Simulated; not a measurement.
Run report: Si$_{5}$H$_{12}$O$_{2}$, molecular dynamics (part 1 of 3)

Si$_{5}$H$_{12}$O$_{2}$, computed with RKS BLYP-D4/STO-3G.

It belongs to a series of runs on one base structure; here: dynamics from the last frame of an earlier run. Figures and captions count atoms from 1; the log counts them from 0 in places.

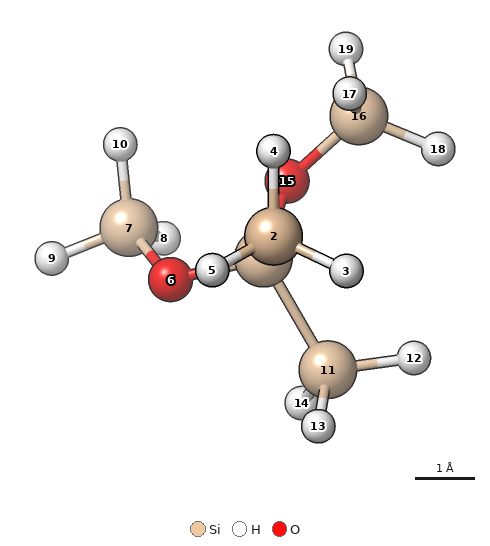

**Figure 1.** The starting structure (ball-and-stick view, seen at a tilt; atoms are numbered from 1 in the order of the input). Bond lengths as drawn: H–Si 1.39 to 1.50 Å, O–Si 1.72 to 1.76 Å and Si–Si 2.26 to 2.30 Å.

Summary

- outcome: finished
- mean temperature over the second half: 1188 K
- trajectory: 213 steps, 106.5 fs
- ensemble: nve
- temperature in the input: 2000.0 K
- time step: 0.5 fs
- potential energy (last step): −43159.0368 eV
- mean-field energy (last step): −43157.6857 eV
- largest force (length of the vector) (last step): 5.220 eV/Å
- hardware: 1 thread of Arm Neoverse V1, 24 GiB of memory available, shared host
- wall time: 26 min
- peak memory: 0.13 GiB

Remarks

So short a trajectory is not equilibrated.

Input file
```yaml
crystal:
  periodic: [false, false, false]
  atoms:
    - { symbol: Si, position_ang: [0.113865, -0.104004, 0.277207] }
    - { symbol: Si, position_ang: [-0.164009, 0.191923, 2.537884] }
    - { symbol: H, position_ang: [-1.422451, 0.929114, 2.796944] }
    - { symbol: H, position_ang: [-0.21392, -1.123107, 3.23944] }
    - { symbol: H, position_ang: [0.874031, 0.9397, 3.085221] }
    - { symbol: O, position_ang: [1.743651, 0.06135, -0.300389] }
    - { symbol: Si, position_ang: [2.489793, -1.175447, -1.230537] }
    - { symbol: H, position_ang: [1.952446, -1.373629, -2.575384] }
    - { symbol: H, position_ang: [3.831354, -0.706248, -1.395293] }
    - { symbol: H, position_ang: [2.590588, -2.484853, -0.611496] }
    - { symbol: Si, position_ang: [-0.926468, 1.624431, -0.734804] }
    - { symbol: H, position_ang: [-2.404106, 1.415791, -0.860787] }
    - { symbol: H, position_ang: [-0.781336, 2.872361, 0.045709] }
    - { symbol: H, position_ang: [-0.41165, 1.822107, -2.017479] }
    - { symbol: O, position_ang: [-0.284941, -1.665016, -0.334769] }
    - { symbol: Si, position_ang: [-1.571186, -2.560844, 0.457493] }
    - { symbol: H, position_ang: [-1.483212, -2.519127, 1.932366] }
    - { symbol: H, position_ang: [-2.913264, -2.044888, 0.080747] }
    - { symbol: H, position_ang: [-1.344407, -3.911126, -0.002614] }
basis:
  gaussian: { orbitals: STO-3G }
hamiltonian:
  xc: blyp
  dispersion: d4
md:
  timestep: 0.5
  n_steps: 213
  ensemble: nve
  temperature: 2000.0
  initial_velocities: maxwell_boltzmann
  seed: 281962
```

Launch command:
```bash
dft run input.yaml --threads 1 --pin off --max-ram 2048MiB --backend cpu --events-out ev --progress --plain --runs-dir out
```

Log
```
Engine: dft, aarch64-unknown-linux-gnu
Functional definition: BLYP
  parameter beta = 0.0042
  parameter a = 0.04918
  parameter b = 0.132
  parameter c = 0.2533
  parameter d = 0.349
  exchange = b88_x(beta = beta)
  correlation = lyp_c(a = a, b = b, c = c, d = d)
890 factors; integrals over basis functions are off by at most 1.5e-5 eV
mean field evaluation 1: about -43151.9304 eV, gradient 4.8e1 eV
mean field evaluation 2: about -43125.2244 eV, gradient 1.1e2 eV
mean field evaluation 4: about -43159.5644 eV, gradient 4.9e0 eV
mean field evaluation 8: about -43159.5529 eV, gradient 1.6e-1 eV
mean field -43159.55293732 eV, -1586.0843158510 hartree, gradient 3.6e-5 eV, S^2 0.000000; 0 other end points of the search recorded, 0 dependent functions left out
the calculation of the forces begins
reference -43159.55330498 eV, -1586.0843293620 hartree; 49, 49 occupied and 18, 18 virtual orbitals, 890 factors
md step     0: t =     0.00 fs  T =  2000.0 K  F+E_penalty+E_count = -43160.85265088 eV  E_kin = 4.394840 eV  conserved = -43156.45781092 eV  (23 SCF iters)
these checks for a lower state are left out or cut short: starts, cluster_reference, orbital_swaps, neighbouring_geometries, increment
890 factors; integrals over basis functions are off by at most 1.5e-5 eV
mean field evaluation 16: about -43159.6131 eV, gradient 1.4e0 eV
mean field -43159.52343313 eV, -1586.0832315917 hartree, gradient 9.5e-6 eV, S^2 0.000000; 0 other end points of the search recorded, 0 dependent functions left out
the calculation of the forces begins
reference -43159.52380169 eV, -1586.0832451361 hartree; 49, 49 occupied and 18, 18 virtual orbitals, 890 factors
md step     1: t =     0.50 fs  T =  1985.8 K  F+E_penalty+E_count = -43160.82134268 eV  E_kin = 4.363617 eV  conserved = -43156.45772562 eV  (26 SCF iters, 3 dispersion substeps)
[... from here on the SCF iterations and repeated set-up lines of each step are left out, up to the last step ...]
md step     2: t =     1.00 fs  T =  1932.3 K  F+E_penalty+E_count = -43160.70292534 eV  E_kin = 4.245968 eV  conserved = -43156.45695781 eV  (27 SCF iters, 3 dispersion substeps)
md step     3: t =     1.50 fs  T =  1844.9 K  F+E_penalty+E_count = -43160.50961063 eV  E_kin = 4.054084 eV  conserved = -43156.45552622 eV  (27 SCF iters, 3 dispersion substeps)
md step     4: t =     2.00 fs  T =  1734.0 K  F+E_penalty+E_count = -43160.26406003 eV  E_kin = 3.810427 eV  conserved = -43156.45363259 eV  (27 SCF iters, 3 dispersion substeps)
md step     5: t =     2.50 fs  T =  1613.0 K  F+E_penalty+E_count = -43159.99598986 eV  E_kin = 3.544334 eV  conserved = -43156.45165615 eV  (27 SCF iters, 3 dispersion substeps)
md step     6: t =     3.00 fs  T =  1495.5 K  F+E_penalty+E_count = -43159.73628759 eV  E_kin = 3.286264 eV  conserved = -43156.45002326 eV  (27 SCF iters, 3 dispersion substeps)
md step     7: t =     3.50 fs  T =  1393.2 K  F+E_penalty+E_count = -43159.51046418 eV  E_kin = 3.061404 eV  conserved = -43156.44905987 eV  (27 SCF iters, 3 dispersion substeps)
md step     8: t =     4.00 fs  T =  1312.8 K  F+E_penalty+E_count = -43159.33369973 eV  E_kin = 2.884823 eV  conserved = -43156.44887720 eV  (27 SCF iters, 3 dispersion substeps)
md step     9: t =     4.50 fs  T =  1255.9 K  F+E_penalty+E_count = -43159.20911202 eV  E_kin = 2.759749 eV  conserved = -43156.44936339 eV  (27 SCF iters, 3 dispersion substeps)
md step    10: t =     5.00 fs  T =  1219.2 K  F+E_penalty+E_count = -43159.12938632 eV  E_kin = 2.679114 eV  conserved = -43156.45027184 eV  (27 SCF iters, 3 dispersion substeps)
md step    11: t =     5.50 fs  T =  1196.5 K  F+E_penalty+E_count = -43159.08055331 eV  E_kin = 2.629230 eV  conserved = -43156.45132313 eV  (27 SCF iters, 3 dispersion substeps)
md step    12: t =     6.00 fs  T =  1180.5 K  F+E_penalty+E_count = -43159.04636105 eV  E_kin = 2.594084 eV  conserved = -43156.45227699 eV  (27 SCF iters, 3 dispersion substeps)
md step    13: t =     6.50 fs  T =  1164.6 K  F+E_penalty+E_count = -43159.01217184 eV  E_kin = 2.559225 eV  conserved = -43156.45294674 eV  (27 SCF iters, 3 dispersion substeps)
md step    14: t =     7.00 fs  T =  1144.4 K  F+E_penalty+E_count = -43158.96802945 eV  E_kin = 2.514826 eV  conserved = -43156.45320317 eV  (27 SCF iters, 3 dispersion substeps)
md step    15: t =     7.50 fs  T =  1118.5 K  F+E_penalty+E_count = -43158.91077972 eV  E_kin = 2.457803 eV  conserved = -43156.45297706 eV  (27 SCF iters, 3 dispersion substeps)
md step    16: t =     8.00 fs  T =  1088.9 K  F+E_penalty+E_count = -43158.84503732 eV  E_kin = 2.392731 eV  conserved = -43156.45230605 eV  (27 SCF iters, 3 dispersion substeps)
md step    17: t =     8.50 fs  T =  1060.9 K  F+E_penalty+E_count = -43158.78249233 eV  E_kin = 2.331141 eV  conserved = -43156.45135112 eV  (26 SCF iters, 3 dispersion substeps)
md step    18: t =     9.00 fs  T =  1041.6 K  F+E_penalty+E_count = -43158.73925898 eV  E_kin = 2.288867 eV  conserved = -43156.45039187 eV  (27 SCF iters, 3 dispersion substeps)
md step    19: t =     9.50 fs  T =  1038.4 K  F+E_penalty+E_count = -43158.73147370 eV  E_kin = 2.281716 eV  conserved = -43156.44975767 eV  (27 SCF iters, 3 dispersion substeps)
md step    20: t =    10.00 fs  T =  1056.0 K  F+E_penalty+E_count = -43158.77023558 eV  E_kin = 2.320537 eV  conserved = -43156.44969825 eV  (27 SCF iters, 3 dispersion substeps)
md step    21: t =    10.50 fs  T =  1095.6 K  F+E_penalty+E_count = -43158.85775924 eV  E_kin = 2.407495 eV  conserved = -43156.45026454 eV  (27 SCF iters, 3 dispersion substeps)
md step    22: t =    11.00 fs  T =  1153.7 K  F+E_penalty+E_count = -43158.98650821 eV  E_kin = 2.535231 eV  conserved = -43156.45127740 eV  (27 SCF iters, 3 dispersion substeps)
md step    23: t =    11.50 fs  T =  1223.8 K  F+E_penalty+E_count = -43159.14168316 eV  E_kin = 2.689237 eV  conserved = -43156.45244569 eV  (28 SCF iters, 3 dispersion substeps)
md step    24: t =    12.00 fs  T =  1297.8 K  F+E_penalty+E_count = -43159.30533362 eV  E_kin = 2.851767 eV  conserved = -43156.45356678 eV  (28 SCF iters, 3 dispersion substeps)
md step    25: t =    12.50 fs  T =  1367.4 K  F+E_penalty+E_count = -43159.45940702 eV  E_kin = 3.004807 eV  conserved = -43156.45460042 eV  (28 SCF iters, 3 dispersion substeps)
md step    26: t =    13.00 fs  T =  1424.9 K  F+E_penalty+E_count = -43159.58670341 eV  E_kin = 3.131163 eV  conserved = -43156.45554035 eV  (28 SCF iters, 3 dispersion substeps)
md step    27: t =    13.50 fs  T =  1463.2 K  F+E_penalty+E_count = -43159.67146600 eV  E_kin = 3.215232 eV  conserved = -43156.45623390 eV  (28 SCF iters, 3 dispersion substeps)
md step    28: t =    14.00 fs  T =  1477.0 K  F+E_penalty+E_count = -43159.70199906 eV  E_kin = 3.245618 eV  conserved = -43156.45638063 eV  (28 SCF iters, 3 dispersion substeps)
md step    29: t =    14.50 fs  T =  1465.1 K  F+E_penalty+E_count = -43159.67513703 eV  E_kin = 3.219372 eV  conserved = -43156.45576545 eV  (28 SCF iters, 3 dispersion substeps)
md step    30: t =    15.00 fs  T =  1431.2 K  F+E_penalty+E_count = -43159.59936040 eV  E_kin = 3.144896 eV  conserved = -43156.45446419 eV  (28 SCF iters, 3 dispersion substeps)
md step    31: t =    15.50 fs  T =  1383.8 K  F+E_penalty+E_count = -43159.49354689 eV  E_kin = 3.040683 eV  conserved = -43156.45286339 eV  (27 SCF iters, 3 dispersion substeps)
md step    32: t =    16.00 fs  T =  1333.3 K  F+E_penalty+E_count = -43159.38124644 eV  E_kin = 2.929796 eV  conserved = -43156.45145010 eV  (27 SCF iters, 3 dispersion substeps)
md step    33: t =    16.50 fs  T =  1289.1 K  F+E_penalty+E_count = -43159.28337670 eV  E_kin = 2.832795 eV  conserved = -43156.45058190 eV  (27 SCF iters, 3 dispersion substeps)
md step    34: t =    17.00 fs  T =  1257.1 K  F+E_penalty+E_count = -43159.21277451 eV  E_kin = 2.762411 eV  conserved = -43156.45036395 eV  (27 SCF iters, 3 dispersion substeps)
md step    35: t =    17.50 fs  T =  1238.6 K  F+E_penalty+E_count = -43159.17246984 eV  E_kin = 2.721789 eV  conserved = -43156.45068121 eV  (27 SCF iters, 3 dispersion substeps)
md step    36: t =    18.00 fs  T =  1231.4 K  F+E_penalty+E_count = -43159.15727396 eV  E_kin = 2.705953 eV  conserved = -43156.45132056 eV  (27 SCF iters, 3 dispersion substeps)
md step    37: t =    18.50 fs  T =  1230.9 K  F+E_penalty+E_count = -43159.15695439 eV  E_kin = 2.704876 eV  conserved = -43156.45207826 eV  (27 SCF iters, 3 dispersion substeps)
md step    38: t =    19.00 fs  T =  1231.7 K  F+E_penalty+E_count = -43159.15940811 eV  E_kin = 2.706607 eV  conserved = -43156.45280132 eV  (27 SCF iters, 3 dispersion substeps)
md step    39: t =    19.50 fs  T =  1228.6 K  F+E_penalty+E_count = -43159.15315279 eV  E_kin = 2.699771 eV  conserved = -43156.45338145 eV  (27 SCF iters, 3 dispersion substeps)
md step    40: t =    20.00 fs  T =  1217.5 K  F+E_penalty+E_count = -43159.12917820 eV  E_kin = 2.675447 eV  conserved = -43156.45373137 eV  (27 SCF iters, 3 dispersion substeps)
md step    41: t =    20.50 fs  T =  1196.2 K  F+E_penalty+E_count = -43159.08241046 eV  E_kin = 2.628623 eV  conserved = -43156.45378720 eV  (27 SCF iters, 3 dispersion substeps)
md step    42: t =    21.00 fs  T =  1164.7 K  F+E_penalty+E_count = -43159.01279688 eV  E_kin = 2.559290 eV  conserved = -43156.45350726 eV  (27 SCF iters, 3 dispersion substeps)
md step    43: t =    21.50 fs  T =  1125.4 K  F+E_penalty+E_count = -43158.92585826 eV  E_kin = 2.472952 eV  conserved = -43156.45290617 eV  (27 SCF iters, 3 dispersion substeps)
md step    44: t =    22.00 fs  T =  1083.2 K  F+E_penalty+E_count = -43158.83235239 eV  E_kin = 2.380283 eV  conserved = -43156.45206944 eV  (27 SCF iters, 3 dispersion substeps)
md step    45: t =    22.50 fs  T =  1044.7 K  F+E_penalty+E_count = -43158.74678944 eV  E_kin = 2.295620 eV  conserved = -43156.45116974 eV  (27 SCF iters, 3 dispersion substeps)
md step    46: t =    23.00 fs  T =  1016.7 K  F+E_penalty+E_count = -43158.68465605 eV  E_kin = 2.234211 eV  conserved = -43156.45044520 eV  (27 SCF iters, 3 dispersion substeps)
md step    47: t =    23.50 fs  T =  1005.1 K  F+E_penalty+E_count = -43158.65870514 eV  E_kin = 2.208584 eV  conserved = -43156.45012116 eV  (27 SCF iters, 3 dispersion substeps)
md step    48: t =    24.00 fs  T =  1012.7 K  F+E_penalty+E_count = -43158.67552267 eV  E_kin = 2.225237 eV  conserved = -43156.45028611 eV  (27 SCF iters, 3 dispersion substeps)
md step    49: t =    24.50 fs  T =  1039.1 K  F+E_penalty+E_count = -43158.73415815 eV  E_kin = 2.283335 eV  conserved = -43156.45082266 eV  (27 SCF iters, 3 dispersion substeps)
md step    50: t =    25.00 fs  T =  1081.3 K  F+E_penalty+E_count = -43158.82768044 eV  E_kin = 2.376169 eV  conserved = -43156.45151103 eV  (28 SCF iters, 3 dispersion substeps)
md step    51: t =    25.50 fs  T =  1134.9 K  F+E_penalty+E_count = -43158.94611820 eV  E_kin = 2.493863 eV  conserved = -43156.45225555 eV  (28 SCF iters, 3 dispersion substeps)
md step    52: t =    26.00 fs  T =  1194.4 K  F+E_penalty+E_count = -43159.07780866 eV  E_kin = 2.624671 eV  conserved = -43156.45313772 eV  (28 SCF iters, 3 dispersion substeps)
md step    53: t =    26.50 fs  T =  1253.4 K  F+E_penalty+E_count = -43159.20847393 eV  E_kin = 2.754279 eV  conserved = -43156.45419444 eV  (27 SCF iters, 3 dispersion substeps)
md step    54: t =    27.00 fs  T =  1304.3 K  F+E_penalty+E_count = -43159.32115213 eV  E_kin = 2.865988 eV  conserved = -43156.45516419 eV  (28 SCF iters, 3 dispersion substeps)
md step    55: t =    27.50 fs  T =  1340.0 K  F+E_penalty+E_count = -43159.40023854 eV  E_kin = 2.944642 eV  conserved = -43156.45559663 eV  (28 SCF iters, 3 dispersion substeps)
md step    56: t =    28.00 fs  T =  1357.4 K  F+E_penalty+E_count = -43159.43807841 eV  E_kin = 2.982852 eV  conserved = -43156.45522647 eV  (28 SCF iters, 3 dispersion substeps)
md step    57: t =    28.50 fs  T =  1358.3 K  F+E_penalty+E_count = -43159.43887663 eV  E_kin = 2.984671 eV  conserved = -43156.45420607 eV  (27 SCF iters, 3 dispersion substeps)
md step    58: t =    29.00 fs  T =  1348.7 K  F+E_penalty+E_count = -43159.41658420 eV  E_kin = 2.963591 eV  conserved = -43156.45299280 eV  (27 SCF iters, 3 dispersion substeps)
md step    59: t =    29.50 fs  T =  1336.2 K  F+E_penalty+E_count = -43159.38830428 eV  E_kin = 2.936261 eV  conserved = -43156.45204301 eV  (27 SCF iters, 3 dispersion substeps)
md step    60: t =    30.00 fs  T =  1327.0 K  F+E_penalty+E_count = -43159.36754387 eV  E_kin = 2.915954 eV  conserved = -43156.45159006 eV  (27 SCF iters, 3 dispersion substeps)
md step    61: t =    30.50 fs  T =  1323.8 K  F+E_penalty+E_count = -43159.36063597 eV  E_kin = 2.909030 eV  conserved = -43156.45160614 eV  (27 SCF iters, 3 dispersion substeps)
md step    62: t =    31.00 fs  T =  1326.5 K  F+E_penalty+E_count = -43159.36691001 eV  E_kin = 2.914981 eV  conserved = -43156.45192897 eV  (27 SCF iters, 3 dispersion substeps)
md step    63: t =    31.50 fs  T =  1332.7 K  F+E_penalty+E_count = -43159.38098363 eV  E_kin = 2.928597 eV  conserved = -43156.45238634 eV  (27 SCF iters, 3 dispersion substeps)
md step    64: t =    32.00 fs  T =  1339.0 K  F+E_penalty+E_count = -43159.39531348 eV  E_kin = 2.942445 eV  conserved = -43156.45286848 eV  (27 SCF iters, 3 dispersion substeps)
md step    65: t =    32.50 fs  T =  1341.9 K  F+E_penalty+E_count = -43159.40198618 eV  E_kin = 2.948666 eV  conserved = -43156.45332050 eV  (27 SCF iters, 3 dispersion substeps)
md step    66: t =    33.00 fs  T =  1337.9 K  F+E_penalty+E_count = -43159.39371946 eV  E_kin = 2.940006 eV  conserved = -43156.45371316 eV  (27 SCF iters, 3 dispersion substeps)
md step    67: t =    33.50 fs  T =  1324.5 K  F+E_penalty+E_count = -43159.36444109 eV  E_kin = 2.910414 eV  conserved = -43156.45402702 eV  (27 SCF iters, 3 dispersion substeps)
md step    68: t =    34.00 fs  T =  1299.5 K  F+E_penalty+E_count = -43159.30975650 eV  E_kin = 2.855537 eV  conserved = -43156.45421903 eV  (27 SCF iters, 3 dispersion substeps)
md step    69: t =    34.50 fs  T =  1262.1 K  F+E_penalty+E_count = -43159.22759749 eV  E_kin = 2.773369 eV  conserved = -43156.45422854 eV  (27 SCF iters, 3 dispersion substeps)
md step    70: t =    35.00 fs  T =  1212.9 K  F+E_penalty+E_count = -43159.11913460 eV  E_kin = 2.665162 eV  conserved = -43156.45397306 eV  (27 SCF iters, 3 dispersion substeps)
md step    71: t =    35.50 fs  T =  1154.3 K  F+E_penalty+E_count = -43158.98987972 eV  E_kin = 2.536473 eV  conserved = -43156.45340655 eV  (27 SCF iters, 3 dispersion substeps)
md step    72: t =    36.00 fs  T =  1091.1 K  F+E_penalty+E_count = -43158.85022667 eV  E_kin = 2.397635 eV  conserved = -43156.45259129 eV  (27 SCF iters, 3 dispersion substeps)
md step    73: t =    36.50 fs  T =  1029.6 K  F+E_penalty+E_count = -43158.71428694 eV  E_kin = 2.262530 eV  conserved = -43156.45175706 eV  (27 SCF iters, 3 dispersion substeps)
md step    74: t =    37.00 fs  T =   976.2 K  F+E_penalty+E_count = -43158.59634141 eV  E_kin = 2.145125 eV  conserved = -43156.45121655 eV  (28 SCF iters, 3 dispersion substeps)
md step    75: t =    37.50 fs  T =   935.2 K  F+E_penalty+E_count = -43158.50617229 eV  E_kin = 2.055013 eV  conserved = -43156.45115900 eV  (28 SCF iters, 3 dispersion substeps)
md step    76: t =    38.00 fs  T =   907.8 K  F+E_penalty+E_count = -43158.44627303 eV  E_kin = 1.994798 eV  conserved = -43156.45147479 eV  (28 SCF iters, 3 dispersion substeps)
md step    77: t =    38.50 fs  T =   892.6 K  F+E_penalty+E_count = -43158.41325762 eV  E_kin = 1.961405 eV  conserved = -43156.45185231 eV  (26 SCF iters, 3 dispersion substeps)
md step    78: t =    39.00 fs  T =   887.4 K  F+E_penalty+E_count = -43158.40214335 eV  E_kin = 1.950062 eV  conserved = -43156.45208146 eV  (28 SCF iters, 3 dispersion substeps)
md step    79: t =    39.50 fs  T =   890.6 K  F+E_penalty+E_count = -43158.40923458 eV  E_kin = 1.956975 eV  conserved = -43156.45225912 eV  (28 SCF iters, 3 dispersion substeps)
md step    80: t =    40.00 fs  T =   900.3 K  F+E_penalty+E_count = -43158.43099685 eV  E_kin = 1.978417 eV  conserved = -43156.45257946 eV  (28 SCF iters, 3 dispersion substeps)
md step    81: t =    40.50 fs  T =   914.1 K  F+E_penalty+E_count = -43158.46167259 eV  E_kin = 2.008681 eV  conserved = -43156.45299147 eV  (28 SCF iters, 3 dispersion substeps)
md step    82: t =    41.00 fs  T =   928.8 K  F+E_penalty+E_count = -43158.49420486 eV  E_kin = 2.041019 eV  conserved = -43156.45318605 eV  (29 SCF iters, 3 dispersion substeps)
md step    83: t =    41.50 fs  T =   942.7 K  F+E_penalty+E_count = -43158.52451581 eV  E_kin = 2.071556 eV  conserved = -43156.45296019 eV  (29 SCF iters, 3 dispersion substeps)
md step    84: t =    42.00 fs  T =   956.5 K  F+E_penalty+E_count = -43158.55436850 eV  E_kin = 2.101921 eV  conserved = -43156.45244759 eV  (29 SCF iters, 3 dispersion substeps)
md step    85: t =    42.50 fs  T =   972.8 K  F+E_penalty+E_count = -43158.58959454 eV  E_kin = 2.137619 eV  conserved = -43156.45197588 eV  (29 SCF iters, 3 dispersion substeps)
```
